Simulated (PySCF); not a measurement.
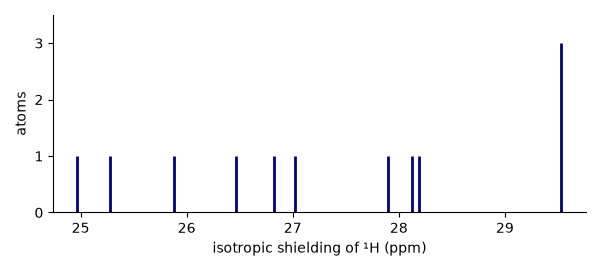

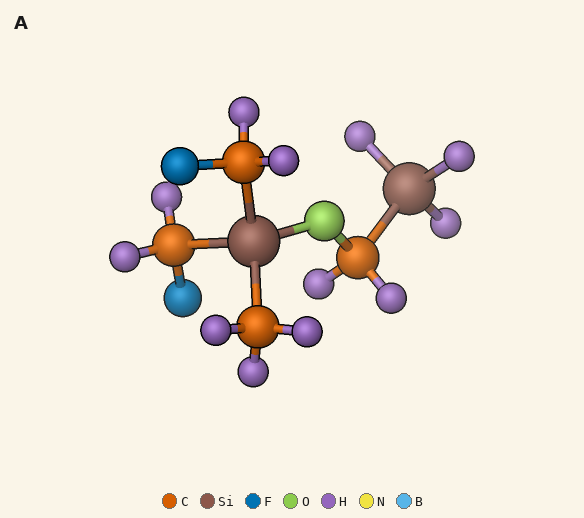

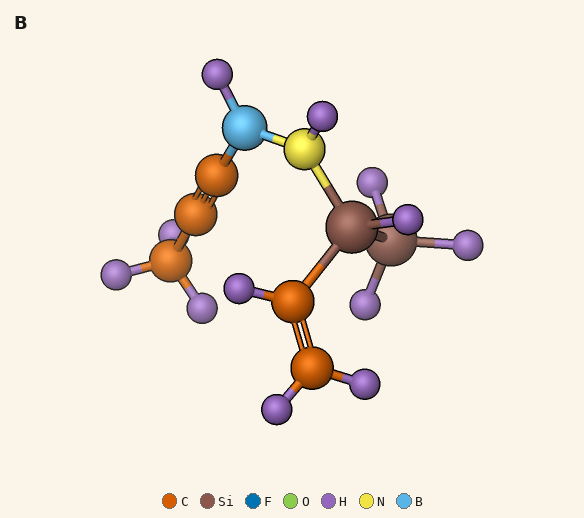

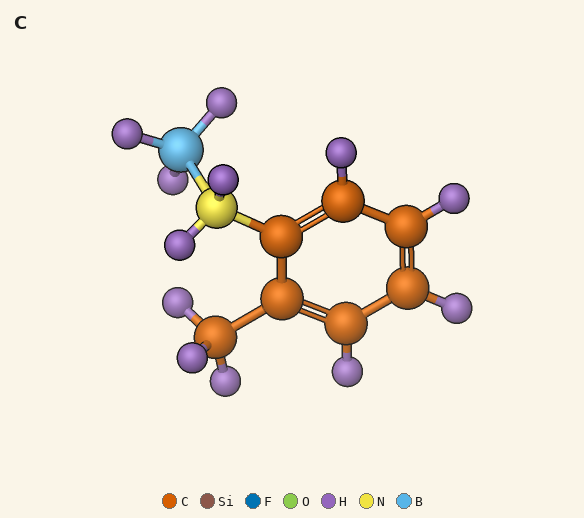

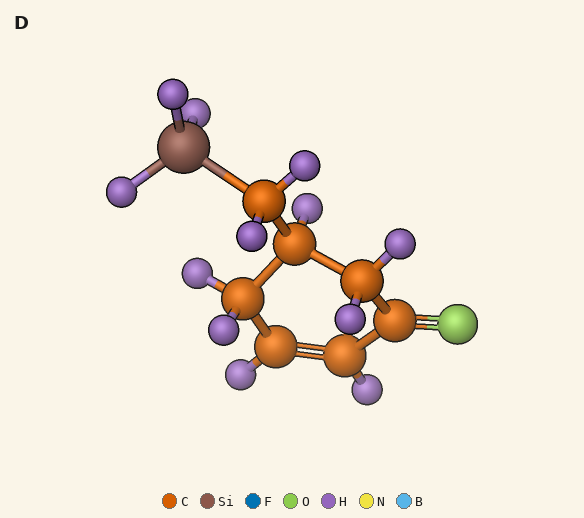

The sticks are computed shieldings of one of the molecules, for one fixed geometry (GFN2-xTB) with near-equal lines merged to their mean. Low shielding means a high chemical shift. Method: GIAO PBE0/pcSseg-1 NMR shielding, non-relativistic, gas phase (PySCF 2.14.0).

Match the spectrum to a structure.

B, `C=C[Si@@H]([SiH3])NBC#CC`. Its 12 H atoms give lines at 24.97, 25.27, 25.88, 26.46, 26.83, 27.02, 27.89, 28.12, 28.19, 29.53 (3 atoms) ppm.

The geometry is semi-empirical. Around B, Si such bond lengths and angles can be off by a tenth of an ångström or more and by several degrees, and values that hang on the shape move with them.

Time and hardware: 4 timed runs behind this (PBE0/pcSseg-1 NMR shielding; inputs of 21 atoms) took 65 s to 1.9 min of wall time each, on one thread of Arm Neoverse N1. The hosts were shared with other jobs.
